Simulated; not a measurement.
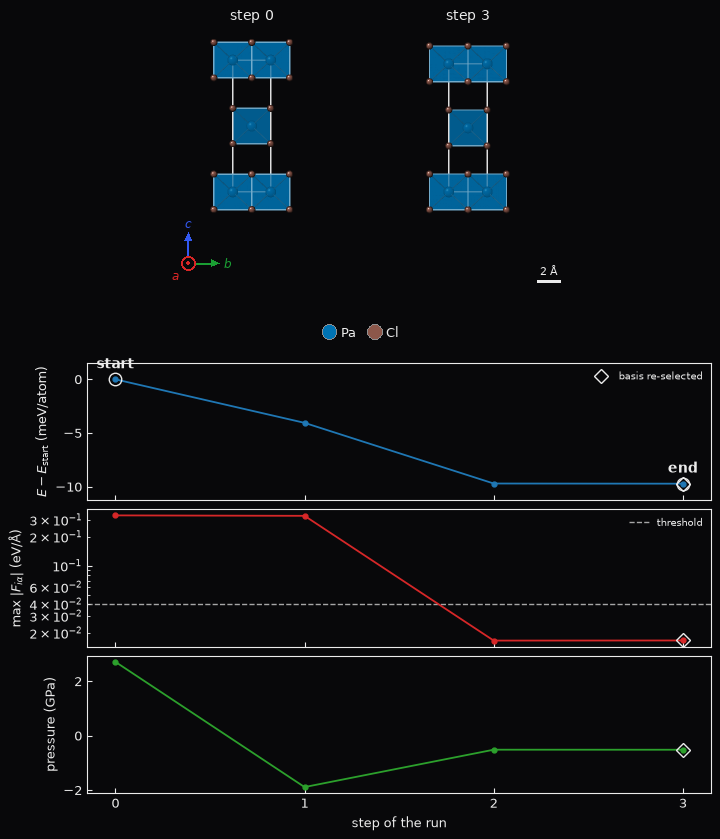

First and last geometry of a relaxation of solid PaCl2 (built on the MoSi2 type) (coarse preliminary run), with the history of the run. Style: polyhedral. Shown: the conventional cell (2 times the calculation's cell), along the a axis. Lengths and directions refer to the drawn axes.

Case: volume 21.120 Å^3/atom.

The calculation used an electronic-structure code, DFT LDA, scalar-relativistic, plane waves, PAW.

Input file:
```yaml
crystal:
  lattice:
    - [-1.6581347393, 1.6581347393, 5.7613692293]
    - [1.6581347393, -1.6581347393, 5.7613692293]
    - [1.6581347393, 1.6581347393, -5.7613692293]
  atoms:
    - { symbol: Pa, position: [0.0, 0.0, 0.0], spin: 1.27 }
    - { symbol: Cl, position: [0.3654025122, 0.3654025122, 0.0] }
    - { symbol: Cl, position: [0.6345974878, 0.6345974878, 0.0] }
basis:
  ecutwfc: 420
  ecutrho_ratio: 4
kpoints:
  mp_grid: { grid: [8, 8, 8] }
hamiltonian:
  xc: lda
scf:
  occupations: { method: gaussian, width: 0.05 }
output:
  forces: true
  stress: true
  eigenvalues: true
  populations: true
magnetization:
  spin_polarized: true
relax:
  f_tol: 0.04
  max_steps: 40
  cell: { stress_tol: 0.4, fix: [volume] }
```

Q: Did the run converge, and what did it change?

A: It converged. The energy falls by 9.7 meV per atom in 2 accepted moves (3 points after the start). Largest force component: 0.33 eV/Å at the start, 0.017 eV/Å at the end. The pressure goes from 2.72 to −0.51 GPa. At 1 point the geometry stayed and the basis and grid were re-selected for the new cell (energy shift of less than 0.05 meV per atom at most each time). The largest moves relative to the cell, 0.061 Å, are those of Cl2 and Cl3. Cl2 goes along −c. Pa stays in place. The drawn cell changes at constant volume: a = b 3.316 → 3.364 Å (+1.5 %), c 11.523 → 11.195 Å (−2.8 %). Some distances before and after: Pa1–Pa1 3.316 → 3.364 Å, Pa1–Cl2 2.811 → 2.849 Å. The space group stays I4/mmm (No. 139). The run took about 80 core-seconds on a shared host.

```
step  E − E(0), meV/atom  largest force component, eV/Å  pressure, GPa                      note
   0                0.00                         0.3348           2.72                          
   1               -4.05                         0.3312          -1.89                          
   2               -9.69                         0.0166          -0.51                          
   3               -9.71                         0.0167          -0.51  same geometry, new basis
```
